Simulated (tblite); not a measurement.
# Geometry relaxation of C₆H₉N₃Si

System: C₆H₉N₃Si, SMILES C[C@H]([SiH2]C#N)c1cn[nH]c1.
Method: GFN2-xTB geometry optimisation, gas phase (tblite 0.8.0).

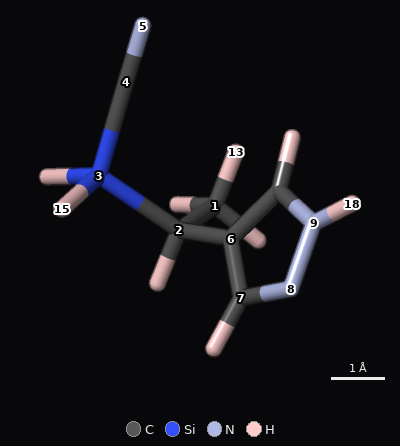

The structure as given in the input (stick view, seen at a tilt; atoms are numbered from 1 in the order of the input). Bond lengths as drawn: C–C 1.38 to 1.53 Å, C–H 1.08 to 1.11 Å, C–N 1.15 to 1.37 Å, C–Si 1.90 to 1.91 Å, H–N 1.01 Å, H–Si 1.49 to 1.50 Å and N–N 1.34 Å.

**The input**
```
{"job": {"xc": "GFN2-xTB", "basis": "xTB", "kind": "relax"}, "charge": 0, "multiplicity": 1}
C     -0.749000    -1.391400    -1.261300
C     -0.481200    -0.866800     0.148400
Si    -1.923800     0.130300     0.905400
C     -2.232900     1.709100    -0.097600
N     -2.408900     2.659500    -0.712600
C      0.827500    -0.134500     0.230600
C      1.893400    -0.354500     1.142100
N      2.924900     0.477600     0.962000
N      2.539400     1.223400    -0.082100
C      1.290700     0.901500    -0.549600
H     -1.665900    -2.007700    -1.286500
H      0.070500    -2.007600    -1.619800
H     -0.901400    -0.568300    -1.966200
H     -0.389900    -1.757100     0.801500
H     -1.643400     0.441900     2.334400
H     -3.145200    -0.736200     0.905300
H      1.956500    -1.087000     1.944300
H      3.166100     1.939900    -0.419800
H      0.862700     1.437200    -1.385800
```

The first line tells a small driver script what to run in tblite; the rest is the geometry in Å.

Run on 1 CPU thread, shared host.

Launch command:
```bash
OMP_NUM_THREADS=1 python <driver script> task.json out
```

**The program's output**
```
step      E/eV     max force
  0    -758.04508    1.932
  1    -758.10935    0.970
  2    -758.11377    2.128
  3    -758.13247    0.453
  4    -758.14090    0.490
  5    -758.15123    0.276
  6    -758.16201    0.210
  7    -758.16695    0.182
  8    -758.17241    0.152
  9    -758.17575    0.145
 10    -758.17819    0.112
 11    -758.17980    0.093
 12    -758.18110    0.097
 13    -758.18207    0.080
 14    -758.18278    0.053
 15    -758.18342    0.061
 16    -758.18423    0.087
 17    -758.18522    0.099
 18    -758.18619    0.094
 19    -758.18698    0.071
 20    -758.18774    0.083
 21    -758.18866    0.101
 22    -758.18982    0.097
 23    -758.19109    0.103
 24    -758.19231    0.097
 25    -758.19343    0.094
 26    -758.19444    0.096
 27    -758.19530    0.069
 28    -758.19602    0.061
 29    -758.19671    0.056
 30    -758.19739    0.069
 31    -758.19795    0.061
 32    -758.19832    0.045
 33    -758.19861    0.042
 34    -758.19892    0.043
 35    -758.19925    0.046
 36    -758.19954    0.040
 37    -758.19980    0.038
 38    -758.20009    0.043
 39    -758.20047    0.051
 40    -758.20087    0.050
 41    -758.20118    0.042
 42    -758.20140    0.034
 43    -758.20158    0.040
 44    -758.20174    0.037
 45    -758.20186    0.025
 46    -758.20194    0.021
 47    -758.20201    0.023
 48    -758.20208    0.020
 49    -758.20213    0.018
 50    -758.20219    0.017
 51    -758.20225    0.023
 52    -758.20233    0.028
 53    -758.20241    0.022
 54    -758.20245    0.021
 55    -758.20247    0.012
 56    -758.20249    0.012
 57    -758.20252    0.017
 58    -758.20254    0.016
 59    -758.20256    0.011
 60    -758.20257    0.008
 61    -758.20258    0.008
 62    -758.20259    0.011
 63    -758.20261    0.009
 64    -758.20262    0.009
 65    -758.20263    0.010
 66    -758.20265    0.026
 67    -758.20266    0.016
 68    -758.20267    0.007
 69    -758.20268    0.006
 70    -758.20269    0.006
 71    -758.20270    0.006
 72    -758.20270    0.004
 73    -758.20270    0.004
 74    -758.20271    0.004
 75    -758.20271    0.005
 76    -758.20271    0.004
 77    -758.20271    0.004
 78    -758.20272    0.004
 79    -758.20272    0.005
 80    -758.20272    0.005
 81    -758.20272    0.005
 82    -758.20273    0.004
 83    -758.20273    0.004
 84    -758.20273    0.003
```

**Trajectory as extended XYZ (Å, eV, eV/Å), 12 frames, from step=0 to step=84**
```
19
Properties=species:S:1:pos:R:3:forces:R:3 step=0 energy=-758.04508
C    -0.7490   -1.3914   -1.2613   -0.6390   0.0700  -0.2680
C    -0.4812   -0.8668    0.1484    0.4320  -0.3550   0.2710
Si   -1.9238    0.1303    0.9054   -0.4580  -0.0140   0.3150
C    -2.2329    1.7091   -0.0976    0.1160  -0.4840   0.3140
N    -2.4089    2.6595   -0.7126    0.0190  -0.0560   0.0260
C     0.8275   -0.1345    0.2306    0.4210  -0.0190   0.2530
C     1.8934   -0.3545    1.1421    0.5160   0.0070   0.5050
N     2.9249    0.4776    0.9620   -1.7020  -0.5080  -0.7600
N     2.5394    1.2234   -0.0821   -0.2990  -0.0760  -0.0140
C     1.2907    0.9015   -0.5496    0.8100   0.4370   0.0730
H    -1.6659   -2.0077   -1.2865    0.3860   0.2560   0.0990
H     0.0705   -2.0076   -1.6198    0.1030   0.0240   0.0300
H    -0.9014   -0.5683   -1.9662    0.1020  -0.1140   0.1000
H    -0.3899   -1.7571    0.8015    0.0620   0.2380  -0.1160
H    -1.6434    0.4419    2.3344    0.0180   0.1400  -0.4820
H    -3.1452   -0.7362    0.9053    0.3130   0.3970  -0.1940
H     1.9565   -1.0870    1.9443   -0.1420   0.2890  -0.3850
H     3.1661    1.9399   -0.4198   -0.1540  -0.0340  -0.0550
H     0.8627    1.4372   -1.3858    0.0980  -0.1990   0.2880
19
Properties=species:S:1:pos:R:3:forces:R:3 step=7 energy=-758.16695
C    -0.7539   -1.3750   -1.2582   -0.0320  -0.0560  -0.0780
C    -0.4654   -0.8717    0.1565    0.0530  -0.1270  -0.0040
Si   -1.9174    0.1072    0.9126   -0.0540  -0.0590   0.1110
C    -2.2205    1.6608   -0.0665    0.0640  -0.0550  -0.0180
N    -2.3953    2.6090   -0.6832   -0.0190   0.1330  -0.0840
C     0.8278   -0.1354    0.2306    0.1170   0.0570   0.1140
C     1.8753   -0.3586    1.1474    0.0300  -0.0600   0.0170
N     2.8852    0.4601    0.9407    0.0010   0.0610   0.0140
N     2.5220    1.2230   -0.0838   -0.0030  -0.0360  -0.0110
C     1.2940    0.9032   -0.5460    0.0120   0.0580  -0.0230
H    -1.6527   -1.9894   -1.2661   -0.0250   0.0290  -0.0100
H     0.0712   -1.9902   -1.6136    0.0470   0.0100  -0.0110
H    -0.8922   -0.5581   -1.9634   -0.0030   0.0460   0.0640
H    -0.3598   -1.7513    0.8019    0.0540  -0.0850   0.0010
H    -1.6290    0.4915    2.2876    0.0860   0.1220   0.1050
H    -3.1397   -0.6895    0.8589   -0.1200  -0.0370  -0.0880
H     1.9358   -1.0855    1.9333   -0.0650  -0.0200  -0.0070
H     3.1476    1.9362   -0.4264   -0.0490  -0.0380   0.0060
H     0.8569    1.4228   -1.3697   -0.0940   0.0540  -0.0970
19
Properties=species:S:1:pos:R:3:forces:R:3 step=15 energy=-758.18342
C    -0.7513   -1.3736   -1.2531   -0.0150  -0.0010  -0.0300
C    -0.4609   -0.8939    0.1710    0.0480  -0.0230  -0.0300
Si   -1.9176    0.0930    0.9308    0.0290  -0.0240  -0.0120
C    -2.1955    1.6424   -0.0742    0.0200  -0.0110  -0.0030
N    -2.3833    2.5961   -0.6804    0.0290   0.0150  -0.0380
C     0.8237   -0.1359    0.2384   -0.0040   0.0200   0.0210
C     1.8729   -0.3578    1.1496    0.0230  -0.0090   0.0000
N     2.8799    0.4648    0.9389    0.0010   0.0110   0.0220
N     2.5117    1.2228   -0.0878   -0.0300  -0.0240   0.0110
C     1.2811    0.9035   -0.5449   -0.0090   0.0150  -0.0090
H    -1.6538   -1.9802   -1.2735   -0.0270  -0.0220  -0.0100
H     0.0747   -1.9802   -1.6240   -0.0010   0.0190   0.0120
H    -0.8892   -0.5383   -1.9349   -0.0030   0.0520   0.0170
H    -0.3263   -1.7849    0.7958   -0.0240  -0.0150   0.0250
H    -1.6015    0.5403    2.2885   -0.0100  -0.0140  -0.0160
H    -3.1622   -0.6762    0.8218    0.0230   0.0190   0.0320
H     1.9166   -1.0898    1.9311    0.0300   0.0010   0.0280
H     3.1358    1.9358   -0.4319   -0.0420  -0.0180  -0.0020
H     0.8354    1.4214   -1.3686   -0.0370   0.0100  -0.0170
19
Properties=species:S:1:pos:R:3:forces:R:3 step=22 energy=-758.18982
C    -0.7552   -1.3682   -1.2555   -0.0140   0.0120  -0.0030
C    -0.4549   -0.9195    0.1775   -0.0780  -0.0290  -0.0050
Si   -1.9006    0.0895    0.9259   -0.0180  -0.0120   0.0330
C    -2.1584    1.6334   -0.0957    0.0120  -0.0190   0.0040
N    -2.3400    2.5848   -0.7076    0.0390  -0.0070  -0.0290
C     0.8216   -0.1518    0.2475    0.0120  -0.0030   0.0540
C     1.8755   -0.3594    1.1587    0.0030  -0.0140  -0.0120
N     2.8695    0.4773    0.9399    0.0230  -0.0010   0.0170
N     2.4868    1.2269   -0.0873    0.0320   0.0260   0.0370
C     1.2573    0.8970   -0.5368    0.0290  -0.0570   0.0050
H    -1.6599   -1.9765   -1.2954    0.0720   0.0510   0.0220
H     0.0737   -1.9611   -1.6433   -0.0400   0.0400  -0.0200
H    -0.8959   -0.5021   -1.9003    0.0070  -0.0640  -0.0250
H    -0.3249   -1.8158    0.7978   -0.0170   0.0310  -0.0290
H    -1.5927    0.5473    2.2801    0.0180   0.0050   0.0130
H    -3.1558   -0.6608    0.8368   -0.0080  -0.0030   0.0020
H     1.9354   -1.0854    1.9488    0.0000   0.0620  -0.0750
H     3.1058    1.9388   -0.4421   -0.0390   0.0070   0.0080
H     0.8028    1.4150   -1.3565   -0.0340  -0.0250   0.0020
19
Properties=species:S:1:pos:R:3:forces:R:3 step=30 energy=-758.19739
C    -0.7598   -1.3481   -1.2616   -0.0090  -0.0130  -0.0070
C    -0.4587   -0.9361    0.1837   -0.0570  -0.0310  -0.0220
Si   -1.8934    0.0853    0.9396    0.0030  -0.0100   0.0140
C    -2.1067    1.6120   -0.1185   -0.0020  -0.0030   0.0100
N    -2.2448    2.5498   -0.7622    0.0300  -0.0210  -0.0130
C     0.8196   -0.1724    0.2683    0.0160  -0.0320   0.0020
C     1.8852   -0.3599    1.1691   -0.0230  -0.0090   0.0220
N     2.8615    0.4965    0.9444   -0.0070  -0.0010  -0.0130
N     2.4566    1.2376   -0.0808    0.0180   0.0120  -0.0160
C     1.2351    0.8770   -0.5241   -0.0290   0.0120   0.0260
H    -1.6582   -1.9635   -1.3067    0.0360   0.0390  -0.0070
H     0.0684   -1.9223   -1.6768   -0.0040  -0.0020   0.0360
H    -0.9087   -0.4735   -1.8933   -0.0290  -0.0330   0.0380
H    -0.3442   -1.8464    0.7853    0.0180   0.0290  -0.0320
H    -1.5667    0.5577    2.2851    0.0010  -0.0030  -0.0020
H    -3.1608   -0.6468    0.8620    0.0090   0.0110   0.0050
H     1.9658   -1.0796    1.9607   -0.0020   0.0100  -0.0250
H     3.0513    1.9627   -0.4481    0.0160   0.0140   0.0280
H     0.7488    1.3794   -1.3337    0.0140   0.0290  -0.0430
19
Properties=species:S:1:pos:R:3:forces:R:3 step=38 energy=-758.20009
C    -0.7654   -1.3440   -1.2625   -0.0250  -0.0040  -0.0060
C    -0.4644   -0.9407    0.1840   -0.0290  -0.0250  -0.0130
Si   -1.8913    0.0818    0.9519    0.0000  -0.0080   0.0070
C    -2.0838    1.6000   -0.1217    0.0190  -0.0120  -0.0060
N    -2.1857    2.5219   -0.7943    0.0060   0.0020  -0.0050
C     0.8130   -0.1743    0.2683    0.0160  -0.0220  -0.0060
C     1.8805   -0.3599    1.1672   -0.0110  -0.0030   0.0210
N     2.8522    0.5016    0.9439    0.0020   0.0040   0.0040
N     2.4437    1.2433   -0.0786    0.0200   0.0200  -0.0020
C     1.2226    0.8801   -0.5214    0.0020   0.0020   0.0070
H    -1.6611   -1.9609   -1.3145    0.0240  -0.0160   0.0170
H     0.0697   -1.9110   -1.6740   -0.0380   0.0170  -0.0120
H    -0.9272   -0.4670   -1.8861    0.0270  -0.0090   0.0040
H    -0.3440   -1.8572    0.7728    0.0140   0.0220   0.0170
H    -1.5536    0.5586    2.2929   -0.0030  -0.0070  -0.0020
H    -3.1647   -0.6390    0.8781    0.0040   0.0050   0.0110
H     1.9736   -1.0802    1.9559   -0.0350  -0.0160  -0.0130
H     3.0335    1.9793   -0.4307    0.0110   0.0240  -0.0140
H     0.7423    1.3768   -1.3387   -0.0020   0.0250  -0.0080
19
Properties=species:S:1:pos:R:3:forces:R:3 step=45 energy=-758.20186
C    -0.7739   -1.3461   -1.2618    0.0050  -0.0030  -0.0060
C    -0.4661   -0.9441    0.1823    0.0030   0.0010   0.0060
Si   -1.8880    0.0777    0.9602    0.0060   0.0090  -0.0090
C    -2.0587    1.5881   -0.1282   -0.0010   0.0040  -0.0060
N    -2.1433    2.5010   -0.8155    0.0050  -0.0060   0.0070
C     0.8101   -0.1735    0.2590   -0.0080   0.0150   0.0060
C     1.8731   -0.3584    1.1625   -0.0080  -0.0060   0.0040
N     2.8437    0.5071    0.9489   -0.0050  -0.0090  -0.0030
N     2.4378    1.2513   -0.0732    0.0010   0.0160   0.0080
C     1.2191    0.8871   -0.5232    0.0080   0.0020  -0.0060
H    -1.6640   -1.9699   -1.3124   -0.0100   0.0000   0.0130
H     0.0608   -1.9054   -1.6812    0.0080  -0.0200  -0.0120
H    -0.9362   -0.4666   -1.8805   -0.0210   0.0020  -0.0120
H    -0.3358   -1.8560    0.7753    0.0040  -0.0120  -0.0020
H    -1.5471    0.5538    2.3003    0.0040  -0.0010  -0.0030
H    -3.1675   -0.6326    0.8965    0.0050   0.0000  -0.0010
H     1.9571   -1.0878    1.9433    0.0020  -0.0060   0.0130
H     3.0239    1.9938   -0.4185    0.0130   0.0110  -0.0040
H     0.7452    1.3898   -1.3412   -0.0100   0.0020   0.0060
19
Properties=species:S:1:pos:R:3:forces:R:3 step=53 energy=-758.20241
C    -0.7781   -1.3505   -1.2636   -0.0030  -0.0030   0.0040
C    -0.4639   -0.9459    0.1785    0.0050   0.0150   0.0100
Si   -1.8837    0.0767    0.9588   -0.0010   0.0120  -0.0070
C    -2.0515    1.5862   -0.1318    0.0040   0.0020   0.0000
N    -2.1304    2.4989   -0.8202    0.0000  -0.0100   0.0090
C     0.8088   -0.1696    0.2571    0.0050  -0.0020  -0.0040
C     1.8698   -0.3569    1.1624    0.0060  -0.0050  -0.0030
N     2.8414    0.5081    0.9520   -0.0070   0.0080   0.0060
N     2.4368    1.2575   -0.0672   -0.0030  -0.0030  -0.0030
C     1.2187    0.8939   -0.5210    0.0020  -0.0040  -0.0020
H    -1.6682   -1.9746   -1.3021   -0.0160  -0.0140  -0.0040
H     0.0527   -1.9116   -1.6887    0.0080  -0.0070  -0.0020
H    -0.9492   -0.4742   -1.8845   -0.0050   0.0070  -0.0040
H    -0.3285   -1.8579    0.7709   -0.0040   0.0020  -0.0050
H    -1.5414    0.5523    2.2987    0.0070   0.0020  -0.0020
H    -3.1644   -0.6306    0.8996   -0.0040  -0.0050  -0.0050
H     1.9512   -1.0878    1.9423    0.0060  -0.0030   0.0050
H     3.0279    1.9968   -0.4123   -0.0080   0.0030   0.0010
H     0.7420    1.3984   -1.3365    0.0070   0.0030   0.0080
19
Properties=species:S:1:pos:R:3:forces:R:3 step=61 energy=-758.20258
C    -0.7819   -1.3531   -1.2641    0.0010   0.0000   0.0020
C    -0.4635   -0.9463    0.1767    0.0030   0.0010   0.0060
Si   -1.8821    0.0770    0.9581    0.0030   0.0060  -0.0040
C    -2.0468    1.5859   -0.1329   -0.0020   0.0060  -0.0030
N    -2.1239    2.4981   -0.8221    0.0000  -0.0040   0.0050
C     0.8100   -0.1711    0.2554    0.0010  -0.0010  -0.0010
C     1.8702   -0.3574    1.1624    0.0010  -0.0010  -0.0020
N     2.8398    0.5108    0.9553   -0.0010   0.0000  -0.0020
N     2.4355    1.2601   -0.0641   -0.0020   0.0000  -0.0010
C     1.2192    0.8943   -0.5203   -0.0030   0.0020   0.0020
H    -1.6715   -1.9790   -1.2997   -0.0030  -0.0020   0.0020
H     0.0485   -1.9140   -1.6907    0.0030  -0.0010  -0.0040
H    -0.9565   -0.4775   -1.8855    0.0000   0.0010  -0.0040
H    -0.3284   -1.8583    0.7686   -0.0020  -0.0040   0.0050
H    -1.5351    0.5538    2.2963    0.0010   0.0000   0.0000
H    -3.1632   -0.6302    0.8981    0.0010   0.0010  -0.0010
H     1.9530   -1.0878    1.9428    0.0000  -0.0020  -0.0030
H     3.0248    2.0010   -0.4086   -0.0020   0.0030   0.0060
H     0.7422    1.4027   -1.3330    0.0020  -0.0050  -0.0040
19
Properties=species:S:1:pos:R:3:forces:R:3 step=68 energy=-758.20267
C    -0.7833   -1.3553   -1.2640    0.0010   0.0000   0.0010
C    -0.4631   -0.9481    0.1765    0.0050   0.0030  -0.0020
Si   -1.8796    0.0787    0.9569    0.0030  -0.0040   0.0000
C    -2.0444    1.5873   -0.1339    0.0020   0.0060  -0.0030
N    -2.1207    2.4999   -0.8225   -0.0020   0.0040  -0.0010
C     0.8107   -0.1731    0.2545    0.0010  -0.0010  -0.0050
C     1.8711   -0.3585    1.1614   -0.0050   0.0010   0.0010
N     2.8386    0.5125    0.9564   -0.0020  -0.0040   0.0000
N     2.4334    1.2621   -0.0623   -0.0020   0.0010   0.0030
C     1.2181    0.8944   -0.5196    0.0010  -0.0010  -0.0020
H    -1.6728   -1.9817   -1.2974    0.0010  -0.0020   0.0000
H     0.0466   -1.9153   -1.6932    0.0010  -0.0020   0.0040
H    -0.9600   -0.4801   -1.8855    0.0010   0.0010   0.0010
H    -0.3301   -1.8597    0.7700    0.0040   0.0030  -0.0040
H    -1.5306    0.5555    2.2944   -0.0010   0.0010   0.0030
H    -3.1607   -0.6279    0.8964   -0.0050   0.0000   0.0020
H     1.9545   -1.0900    1.9407    0.0030  -0.0020  -0.0010
H     3.0200    2.0072   -0.4023   -0.0030   0.0000   0.0000
H     0.7426    1.4013   -1.3341   -0.0040  -0.0040   0.0020
19
Properties=species:S:1:pos:R:3:forces:R:3 step=76 energy=-758.20271
C    -0.7836   -1.3569   -1.2641    0.0010  -0.0020   0.0010
C    -0.4626   -0.9486    0.1758    0.0020   0.0010   0.0000
Si   -1.8783    0.0799    0.9558    0.0020  -0.0030   0.0000
C    -2.0428    1.5895   -0.1343    0.0000   0.0010   0.0000
N    -2.1214    2.5030   -0.8216    0.0010   0.0010   0.0010
C     0.8114   -0.1743    0.2530   -0.0010   0.0020   0.0010
C     1.8710   -0.3593    1.1609    0.0000  -0.0010   0.0000
N     2.8376    0.5131    0.9576   -0.0010   0.0000  -0.0020
N     2.4322    1.2631   -0.0608   -0.0010   0.0020   0.0000
C     1.2180    0.8941   -0.5198   -0.0010   0.0000   0.0000
H    -1.6726   -1.9839   -1.2961   -0.0010  -0.0010  -0.0020
H     0.0463   -1.9174   -1.6926    0.0010   0.0000  -0.0010
H    -0.9610   -0.4822   -1.8861    0.0030  -0.0030   0.0000
H    -0.3288   -1.8597    0.7697   -0.0030   0.0010  -0.0010
H    -1.5293    0.5565    2.2935    0.0000   0.0010   0.0010
H    -3.1602   -0.6256    0.8963   -0.0020   0.0020   0.0010
H     1.9554   -1.0924    1.9385    0.0000  -0.0010   0.0010
H     3.0174    2.0103   -0.3989    0.0000   0.0000  -0.0010
H     0.7415    1.3999   -1.3344    0.0010   0.0010   0.0010
19
Properties=species:S:1:pos:R:3:forces:R:3 step=84 energy=-758.20273
C    -0.7828   -1.3592   -1.2646    0.0010   0.0010   0.0010
C    -0.4629   -0.9494    0.1752    0.0010   0.0010   0.0010
Si   -1.8776    0.0807    0.9555    0.0010  -0.0030   0.0000
C    -2.0412    1.5907   -0.1340   -0.0010   0.0020   0.0000
N    -2.1204    2.5050   -0.8199    0.0010   0.0020  -0.0010
C     0.8110   -0.1748    0.2527   -0.0020   0.0010   0.0020
C     1.8711   -0.3599    1.1601    0.0000  -0.0020  -0.0020
N     2.8370    0.5133    0.9572   -0.0020   0.0010   0.0000
N     2.4307    1.2644   -0.0599    0.0000  -0.0010  -0.0030
C     1.2166    0.8948   -0.5190   -0.0020   0.0000  -0.0010
H    -1.6720   -1.9861   -1.2971    0.0020   0.0000   0.0000
H     0.0476   -1.9199   -1.6918   -0.0010  -0.0020   0.0010
H    -0.9593   -0.4853   -1.8878    0.0000   0.0010  -0.0010
H    -0.3299   -1.8603    0.7694    0.0000   0.0010   0.0020
H    -1.5283    0.5575    2.2932    0.0020  -0.0010  -0.0010
H    -3.1614   -0.6215    0.8975   -0.0010  -0.0020  -0.0010
H     1.9566   -1.0937    1.9370   -0.0010  -0.0010   0.0000
H     3.0153    2.0118   -0.3980    0.0000   0.0000   0.0010
H     0.7400    1.4012   -1.3332   -0.0010   0.0010   0.0020
```

**Summary**

```json
{"quantity": "outcome", "value": "converged"}
{"quantity": "total energy", "value": "−758.2027 eV"}
{"quantity": "wall time", "value": "0.74 s"}
{"quantity": "peak memory", "value": "0.18 GiB"}
```

Hardware: one thread of Arm Neoverse V1. The machine was shared with other jobs.
